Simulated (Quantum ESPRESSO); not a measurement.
# Carriers in NaLaTe2 (invented, started as CuAu-ordered zincblende), part 6 of 7

How do electrons and holes move in NaLaTe2 (invented, started as CuAu-ordered zincblende)? Find the band edges, their curvature and the transport coefficients against doping.

Quantum ESPRESSO 7.5; DFT PBEsol, scalar-relativistic, plane waves, GBRV ultrasoft pseudopotentials.

So far. Step 4 (Ground state): At this level the gap is 2.18 eV on the k-mesh of the self-consistent run, which can miss the band edges. Step 6 (Bands along a path): On this path the gap is indirect, 2.18 eV, with the valence top at Z and the conduction bottom at Γ. The least direct gap is 2.33 eV. The relaxed cell has a = 4.991, c = 7.228 Å (conventional setting).

## 8. Locating the extrema

bands.in

```
 &control
  verbosity = 'high'
    calculation='bands',
    prefix='x',
    outdir='./tmp',
    pseudo_dir='./pseudo',
 /
 &system
  nbnd = 26
    ibrav=0,
    nat=4,
    ntyp=3,
    ecutwfc=45.0,
    ecutrho=270.0,
    occupations='fixed',
 /
 &electrons
  diago_full_acc = .true.
  diago_thr_init = 1.0d-9
    conv_thr=1.0d-12,
    mixing_beta=0.7,
    electron_maxstep=100,
 /
ATOMIC_SPECIES
 Na     22.9898  Na.upf
 La    138.9055  La.upf
 Te    127.6000  Te.upf
CELL_PARAMETERS angstrom
     4.990929719    0.000000000    0.000000000
     0.000000000    4.990929719    0.000000000
     0.000000000    0.000000000    7.228454921
ATOMIC_POSITIONS crystal
 Na     0.000000000   0.000000000   0.000000000
 La     0.500000000   0.500000000   0.500000000
 Te     0.000000000   0.500000000   0.253769319
 Te     0.500000000   0.000000000   0.746230681
K_POINTS crystal
 19
   0.372472493  0.372472493  0.000000000 1
   0.386361382  0.372472493  0.000000000 1
   0.372472493  0.386361382  0.000000000 1
   0.372472493  0.372472493  0.020115532 1
   0.382293420  0.382293420  0.000000000 1
   0.382293420  0.362651565  0.000000000 1
   0.382293420  0.372472493  0.014223829 1
   0.382293420  0.372472493 -0.014223829 1
   0.372472493  0.382293420  0.014223829 1
   0.372472493  0.382293420 -0.014223829 1
   0.358583604  0.372472493  0.000000000 1
   0.372472493  0.358583604  0.000000000 1
   0.372472493  0.372472493 -0.020115532 1
   0.362651565  0.362651565  0.000000000 1
   0.362651565  0.382293420  0.000000000 1
   0.362651565  0.372472493 -0.014223829 1
   0.362651565  0.372472493  0.014223829 1
   0.372472493  0.362651565 -0.014223829 1
   0.372472493  0.362651565  0.014223829 1
```

Started as:

```
OMP_NUM_THREADS=1 mpirun -n 4 pw.x -nk 4 -in bands.in > bands.out
```

The program printed:

```text
[banner, memory and clock lines left out]
Program PWSCF v.7.5

     Atomic positions and unit cell read from directory:
     ./tmp/x.save/

     Message from routine setup:
     using ibrav=0 with symmetry is DISCOURAGED, use correct ibrav instead

     G-vector sticks info

     bravais-lattice index     =            0
     lattice parameter (alat)  =       9.4315  a.u.
     unit-cell volume          =    1215.0803 (a.u.)^3
     number of atoms/cell      =            4
     number of atomic types    =            3
     number of electrons       =        32.00
[...]
k = 0.3864 0.3725 0.0000 (  6220 PWs)   bands (ev):

[...]
5.5506   5.6637

          k = 0.3725 0.3864 0.0000 (  6220 PWs)   bands (ev):

[...]
5.5506   5.6637

          k = 0.3725 0.3725 0.0139 (  6218 PWs)   bands (ev):

[...]
5.5525   5.6862

     [... levels at further points cut ...]
          k = 0.3725 0.3627 0.0098 (  6220 PWs)   bands (ev):

[...]
-6.4678  -6.3996   0.9068   1.0065   1.8437   1.9162   1.9758   2.1849
     4.8132   4.9721   5.2877   5.3230   5.3329   5.3741   5.4046   5.4191
     5.5564   5.6989

     XML data file, pseudopotentials, collected wavefunctions
```

The job ended after 11 s (4 MPI ranks of Arm Neoverse V2, shared host; peak memory 0.26 GiB; 43 s of CPU time).

## 9. Curvature at the band edges

Central differences along 13 directions give the curvature at each extremum. Two step lengths are used, which the caption names.

bands.in

```
 &control
  verbosity = 'high'
    calculation='bands',
    prefix='x',
    outdir='./tmp',
    pseudo_dir='./pseudo',
 /
 &system
  nbnd = 26
    ibrav=0,
    nat=4,
    ntyp=3,
    ecutwfc=45.0,
    ecutrho=270.0,
    occupations='fixed',
 /
 &electrons
  diago_full_acc = .true.
  diago_thr_init = 1.0d-9
    conv_thr=1.0d-12,
    mixing_beta=0.7,
    electron_maxstep=100,
 /
ATOMIC_SPECIES
 Na     22.9898  Na.upf
 La    138.9055  La.upf
 Te    127.6000  Te.upf
CELL_PARAMETERS angstrom
     4.990929719    0.000000000    0.000000000
     0.000000000    4.990929719    0.000000000
     0.000000000    0.000000000    7.228454921
ATOMIC_POSITIONS crystal
 Na     0.000000000   0.000000000   0.000000000
 La     0.500000000   0.500000000   0.500000000
 Te     0.000000000   0.500000000   0.253769319
 Te     0.500000000   0.000000000   0.746230681
K_POINTS crystal
 212
   0.000000000  0.000000000  0.000000000 1
   0.006354649  0.000000000  0.000000000 1
   0.000000000  0.006354649  0.000000000 1
   0.000000000  0.000000000  0.009203555 1
   0.004493415  0.004493415  0.000000000 1
   0.004493415 -0.004493415  0.000000000 1
   0.004493415  0.000000000  0.006507896 1
   0.004493415  0.000000000 -0.006507896 1
      [... 204 more points cut here ...]
```

The program printed:

```text
[banner, memory and clock lines left out]
Program PWSCF v.7.5

     Atomic positions and unit cell read from directory:
     ./tmp/x.save/

     Message from routine setup:
     using ibrav=0 with symmetry is DISCOURAGED, use correct ibrav instead

     G-vector sticks info

     bravais-lattice index     =            0
     lattice parameter (alat)  =       9.4315  a.u.
     unit-cell volume          =    1215.0803 (a.u.)^3
     number of atoms/cell      =            4
     number of atomic types    =            3
     number of electrons       =        32.00
     number of Kohn-Sham states=           26
     kinetic-energy cutoff     =      45.0000  Ry
     charge density cutoff     =     270.0000  Ry
     Exchange-correlation= SLA  PW   PSX  PSC
                           (   1   4  10   8   0   0   0)

     celldm(1)=   9.431490  celldm(2)=   0.000000  celldm(3)=   0.000000
     celldm(4)=   0.000000  celldm(5)=   0.000000  celldm(6)=   0.000000

     crystal axes: (cart. coord. in units of alat)
               a(1) = (   1.000000   0.000000   0.000000 )
               a(2) = (   0.000000   1.000000   0.000000 )
               a(3) = (   0.000000   0.000000   1.448318 )

     reciprocal axes: (cart. coord. in units 2 pi/alat)
               b(1) = (  1.000000  0.000000  0.000000 )
               b(2) = (  0.000000  1.000000  0.000000 )
               b(3) = (  0.000000  0.000000  0.690456 )

     PseudoPot. # 1 for Na read from file:
     ./pseudo/Na.upf
     Pseudo is Ultrasoft, Zval =  9.0
     Using radial grid of  819 points,  5 beta functions with:
                l(1) =   0
                l(2) =   0
                l(3) =   1
                l(4) =   1
                l(5) =   2
     Q(r) pseudized with  8 coefficients,  rinner =    1.250   1.250   1.250
                                                       1.250   1.250

     PseudoPot. # 2 for La read from file:
     ./pseudo/La.upf
     Pseudo is Ultrasoft + core correction, Zval = 11.0
     Using radial grid of  995 points,  8 beta functions with:
                l(1) =   0
                l(2) =   0
                l(3) =   1
                l(4) =   1
                l(5) =   2
                l(6) =   2
                l(7) =   3
                l(8) =   3
     Q(r) pseudized with  8 coefficients,  rinner =    1.700   1.700   1.700
                                                       1.700   1.700   1.700
                                                       1.700

     PseudoPot. # 3 for Te read from file:
     ./pseudo/Te.upf
     Pseudo is Ultrasoft + core correction, Zval =  6.0
     Using radial grid of  891 points,  5 beta functions with:
                l(1) =   0
                l(2) =   0
                l(3) =   1
                l(4) =   1
                l(5) =   2
     Q(r) pseudized with  6 coefficients,  rinner =    1.800   1.800   1.800
                                                       1.800   1.800

     atomic species   valence    mass     pseudopotential
     Na                9.00    22.98980     Na( 1.00)
     La               11.00   138.90550     La( 1.00)
     Te                6.00   127.60000     Te( 1.00)

      8 Sym. Ops. (no inversion) found

   Cartesian axes

     site n.     atom                  positions (alat units)
         1        Na     tau(   1) = (   0.0000000   0.0000000   0.0000000  )
         2        La     tau(   2) = (   0.5000000   0.5000000   0.7241592  )
         3        Te     tau(   3) = (   0.0000000   0.5000000   0.3675388  )
         4        Te     tau(   4) = (   0.5000000   0.0000000   1.0807796  )

   Crystallographic axes

     site n.     atom                  positions (cryst. coord.)
         1        Na     tau(   1) = (  0.0000000  0.0000000  0.0000000  )
         2        La     tau(   2) = (  0.5000000  0.5000000  0.5000000  )
         3        Te     tau(   3) = (  0.0000000  0.5000000  0.2537693  )
         4        Te     tau(   4) = (  0.5000000  0.0000000  0.7462307  )

     number of k points=   212
                       cart. coord. in units 2pi/alat
        k(    1) = (   0.0000000   0.0000000   0.0000000), wk =   0.0094340
        k(    2) = (   0.0063546   0.0000000   0.0000000), wk =   0.0094340
        k(    3) = (   0.0000000   0.0063546   0.0000000), wk =   0.0094340
        k(    4) = (   0.0000000   0.0000000   0.0063546), wk =   0.0094340
        k(    5) = (   0.0044934   0.0044934   0.0000000), wk =   0.0094340
        k(    6) = (   0.0044934  -0.0044934   0.0000000), wk =   0.0094340
        [...]

                       cryst. coord.
        k(    1) = (   0.0000000   0.0000000   0.0000000), wk =   0.0094340
        k(    2) = (   0.0063546   0.0000000   0.0000000), wk =   0.0094340
        k(    3) = (   0.0000000   0.0063546   0.0000000), wk =   0.0094340
        k(    4) = (   0.0000000   0.0000000   0.0092036), wk =   0.0094340
        k(    5) = (   0.0044934   0.0044934   0.0000000), wk =   0.0094340
        k(    6) = (   0.0044934  -0.0044934   0.0000000), wk =   0.0094340
        [...]

     Dense  grid:    91059 G-vectors     FFT dimensions: (  50,  50,  72)

     Smooth grid:    49603 G-vectors     FFT dimensions: (  45,  45,  60)

     Dynamical RAM for                 wfc:       2.46 MB

     Dynamical RAM for     wfc (w. buffer):       2.46 MB

     Dynamical RAM for           str. fact:       4.17 MB

     Dynamical RAM for           local pot:       0.00 MB

     Dynamical RAM for          nlocal pot:       6.71 MB

     Dynamical RAM for                qrad:       9.50 MB

     Dynamical RAM for          rho,v,vnew:       8.29 MB

     Dynamical RAM for           G-vectors:       5.59 MB

     Dynamical RAM for          h,s,v(r/c):       0.12 MB

     Dynamical RAM for          <psi|beta>:       0.03 MB

     Dynamical RAM for                 psi:       4.91 MB

     Dynamical RAM for                hpsi:       4.91 MB

     Dynamical RAM for                spsi:       4.91 MB

     Dynamical RAM for      wfcinit/wfcrot:       4.93 MB

     Dynamical RAM for           addusdens:     194.52 MB

     The potential is recalculated from file :
     ./tmp/x.save/charge-density

     negative rho (up, down):  5.522E-02 0.000E+00
     Starting wfcs are   33 randomized atomic wfcs

     Band Structure Calculation
     Davidson diagonalization with overlap

     Computing kpt #:     1  of    53 on this pool

     Computing kpt #:     2  of    53 on this pool

     Computing kpt #:     3  of    53 on this pool

     Computing kpt #:     4  of    53 on this pool

     Computing kpt #:     5  of    53 on this pool

     Computing kpt #:     6  of    53 on this pool

     Computing kpt #:     7  of    53 on this pool

     Computing kpt #:     8  of    53 on this pool

     Computing kpt #:     9  of    53 on this pool

     Computing kpt #:    10  of    53 on this pool

     Computing kpt #:    11  of    53 on this pool

     Computing kpt #:    12  of    53 on this pool

     Computing kpt #:    13  of    53 on this pool

     Computing kpt #:    14  of    53 on this pool

     Computing kpt #:    15  of    53 on this pool

     Computing kpt #:    16  of    53 on this pool

[...]
Computing kpt #:    46  of    53 on this pool

     Computing kpt #:    47  of    53 on this pool

     Computing kpt #:    48  of    53 on this pool

     Computing kpt #:    49  of    53 on this pool

     Computing kpt #:    50  of    53 on this pool

     Computing kpt #:    51  of    53 on this pool

     Computing kpt #:    52  of    53 on this pool

     Computing kpt #:    53  of    53 on this pool

     ethr =  1.00E-09,  avg # of iterations = 36.2

     End of band structure calculation

          k = 0.0000 0.0000 0.0000 (  6169 PWs)   bands (ev):

   -48.1524 -29.6344 -20.2434 -20.2434 -20.2368 -13.3938 -13.2755 -13.2755
    -6.8331  -6.4093   0.8042   1.5652   1.5652   1.6797   2.3755   2.3755
     4.7072   5.1856   5.3234   5.3715   5.3715   5.4447   5.4447   5.4569
     5.7548   5.7836

          k = 0.0064 0.0000 0.0000 (  6169 PWs)   bands (ev):

   -48.1524 -29.6344 -20.2434 -20.2434 -20.2368 -13.3938 -13.2756 -13.2755
    -6.8330  -6.4093   0.8044   1.5649   1.5652   1.6799   2.3749   2.3755
     4.7076   5.1856   5.3234   5.3714   5.3715   5.4443   5.4446   5.4574
     5.7548   5.7837

          k = 0.0000 0.0064 0.0000 (  6169 PWs)   bands (ev):

   -48.1524 -29.6344 -20.2434 -20.2434 -20.2368 -13.3938 -13.2756 -13.2755
    -6.8330  -6.4093   0.8044   1.5649   1.5652   1.6799   2.3749   2.3755
     4.7076   5.1856   5.3234   5.3714   5.3715   5.4443   5.4446   5.4574
     5.7548   5.7837

          k = 0.0000 0.0000 0.0064 (  6173 PWs)   bands (ev):

   -48.1524 -29.6344 -20.2434 -20.2434 -20.2368 -13.3938 -13.2755 -13.2755
    -6.8331  -6.4094   0.8043   1.5651   1.5651   1.6794   2.3757   2.3757
     4.7075   5.1855   5.3234   5.3715   5.3715   5.4447   5.4447   5.4565
     5.7548   5.7843

     [... levels at further points cut ...]
          k = 0.3699 0.2965-0.0367 (  6207 PWs)   bands (ev):

   -48.1524 -29.6309 -20.2444 -20.2442 -20.2364 -13.3843 -13.3616 -13.3245
    -6.5044  -6.4050   0.9550   1.1093   1.7012   1.8814   1.9497   2.1826
     4.8609   5.0343   5.2922   5.3228   5.3298   5.3821   5.3941   5.4188
     5.5854   5.8181

     XML data file, pseudopotentials, collected wavefunctions
```

Elapsed: 1.7 min, on 4 MPI ranks; peak memory 0.27 GiB; 6.9 min of CPU time.

Numbers from this step:

```yaml
gap: 2.178 eV
least_direct_gap_at_the_extrema: 2.332 eV
```

Principal masses from central differences at 0.008 and 0.03 1/Å; none where several bands meet, where no mass tensor could be fitted or where the gap at the point is too small for a parabola; 0.04 and 0.08 1/Å away from Γ, extrapolated to zero step, since the plane-wave count jumps with k. Band extrema:

```
      band     point      k1      k2    k3  valleys in the zone  degeneracy  E - E_VBM (eV)  direct gap there (eV)  m1 (m_e)  m2 (m_e)  m3 (m_e)  DOS mass of one valley (m_e)  conductivity mass (m_e)  non-parabolicity (1/eV)
conduction         Γ       0       0     0                    1           1           2.178                  2.332     0.531     0.531     0.724                         0.589                    0.583                        -
conduction  Γ-M 0.75  0.3773  0.3773     0                    4           1           2.283                   2.63     0.873      1.17      1.77                          1.22                     1.17                        -
   valence         Z       0       0  -0.5                    1           2               0                   2.53         -         -         -                             -                        -                        -
   valence  Γ-M 0.67  0.3332  0.3332     0                    4           1         -0.3395                  2.642      2.03      3.31      4.43                           3.1                     2.94                        -
```

Cartesian directions of the cell. Directional masses, by row:

```
      band     point  branch from the edge  offset from the edge (eV)  m along 100 (m_e)  m along 010 (m_e)  m along 001 (m_e)  m along 110 (m_e)  m along 101 (m_e)  m along 011 (m_e)  m along 111 (m_e)
conduction         Γ                     1                          0              0.531              0.531              0.722              0.531              0.614              0.614              0.582
conduction  Γ-M 0.75                     1                          0                  1                  1               1.78               1.17               1.28               1.28               1.32
   valence         Z                     1                          0               2.33               2.33               2.06               1.33               2.19               2.19               1.51
   valence         Z                     2                          0              0.548              0.548               2.06              0.664              0.865              0.865              0.858
   valence  Γ-M 0.67                     1                          0               3.79               3.79               2.03               3.31               2.64               2.64               2.73
```

The band alignment (eV, zero at the valence-band maximum):

```
                     energy (eV)
       conduction Γ         2.18
conduction Γ-M 0.75         2.28
          valence Z         0.00
          valence Z         0.00
   valence Γ-M 0.67        -0.34
```

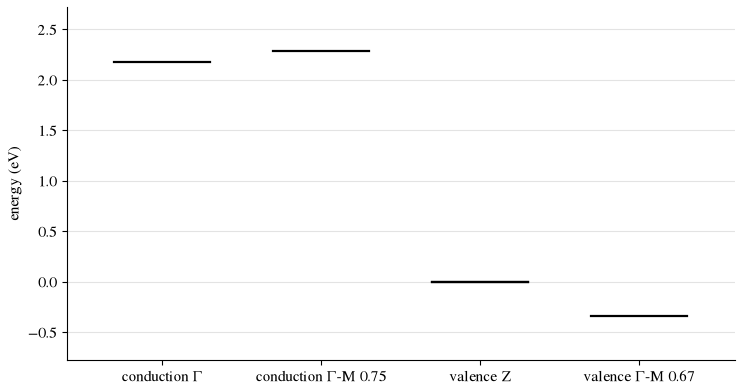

Band alignment.

The refined gap is 2.178 eV, within a few meV of the value on the ground-state mesh. Spin–orbit coupling is left out, and with these heavy atoms it can move the edges and change the masses.

(Continued in part 7 of 7.)

[Launcher and loader lines and one remark on files are left out of these logs.]

[Logs are printed without paths, hosts, clocks, repeated set-up lines and the standing remarks that a program may print on its own settings, such as how far it seeks lower states.]

[Hosts, paths, dates, database ids (printed as entryN), source tags and the programs' standing remarks are cut or masked in the printed files.]
